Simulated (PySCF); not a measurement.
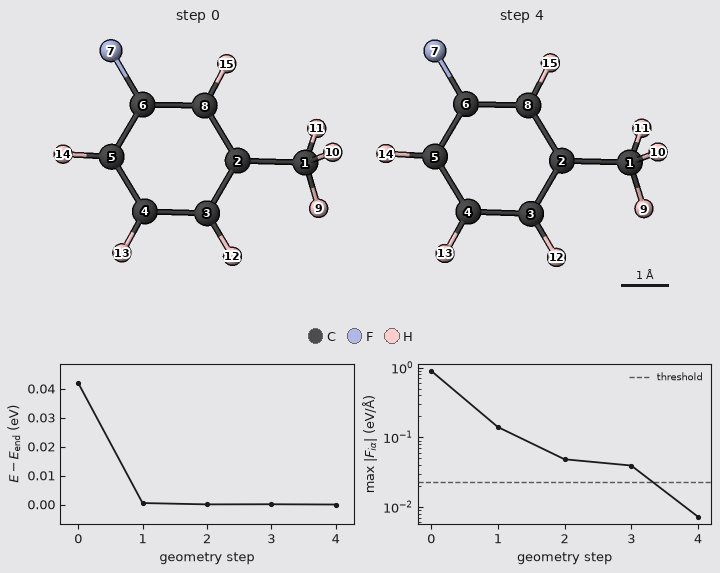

First and last geometry of a relaxation of C$_{7}$H$_{7}$F, with the history of the run. Style: ball-and-stick. Shown at a tilt.

The start comes from GFN2-xTB.

These are results of PBE0-D3(BJ)/def2-SVP geometry optimisation, gas phase (PySCF 2.14.0, density-fitted response routines), not measurements. 

### Did the run converge, and what did it change?

It converged. Over 4 geometry steps the energy falls by 0.042 eV. Largest force component: 0.9 eV/Å at the start, 0.0073 eV/Å at the end. H14 moves most after the best rigid fit: 0.031 Å. By element the largest moves are H 0.031 Å, C 0.016 Å, F 0.005 Å. Some distances before and after: C6–F7 1.352 → 1.334 Å, C3–H12 1.080 → 1.093 Å, C1–H10 1.090 → 1.103 Å, C2–C3 1.390 → 1.401 Å.

The PBE0-D3(BJ)/def2-SVP geometry optimisation behind this (15 atoms in its input) took 66 s (wall time) on one thread (processor not recorded).
